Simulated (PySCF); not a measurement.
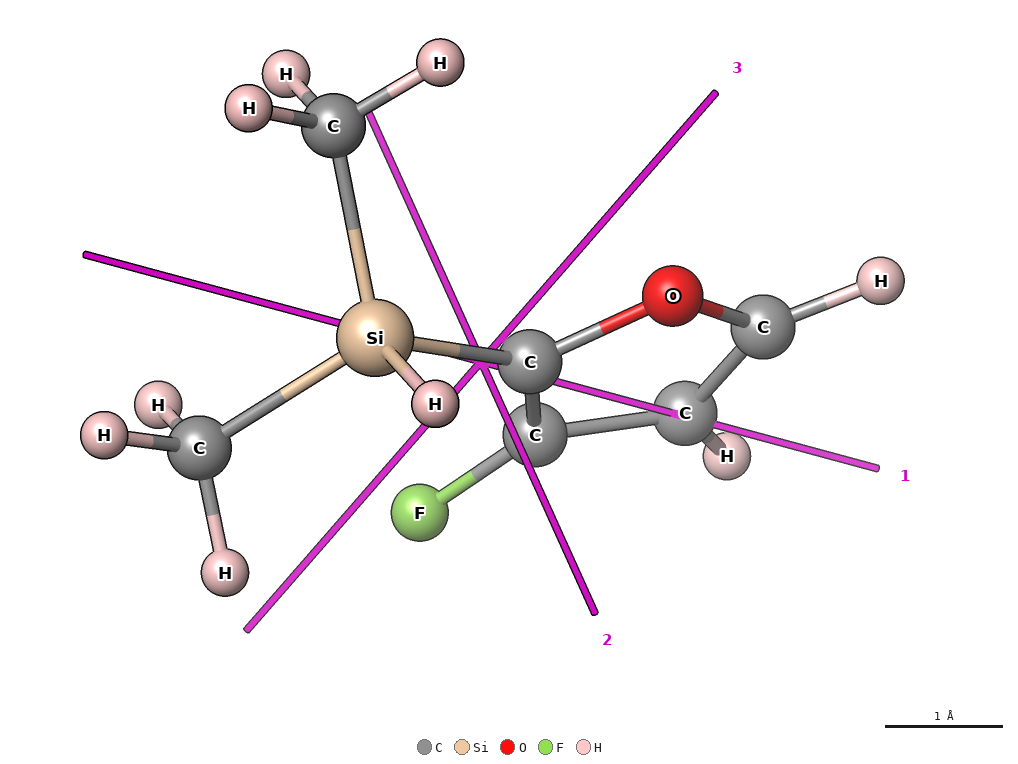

The three principal axes of inertia are drawn and numbered. Atoms fade into the background with distance from the viewer. The computed structure is the end point of a PBE0-D3(BJ)/def2-SVP optimisation. No frequency run is at hand to confirm it as a minimum. Masses are those of the most abundant isotopes; constants are for the rigid equilibrium geometry.

Which line is the a axis (least moment of inertia), which b and which c?

Answer. a is line 1, b is line 3, c is line 2; the moments are 239, 471, 654 u Å².

Classify the rotor and give the rotational constants (MHz).

Answer. An asymmetric top (C1): A = 2117, B = 1072, C = 773 MHz. Ray's parameter κ is −0.55, nearer the prolate limit.

Cost: the PBE0-D3(BJ)/def2-SVP geometry optimisation behind this (18 atoms in its input) took 3.1 min (wall time) on one thread of Arm Neoverse N1, with a peak memory of 0.73 GiB. The host was shared with other jobs.
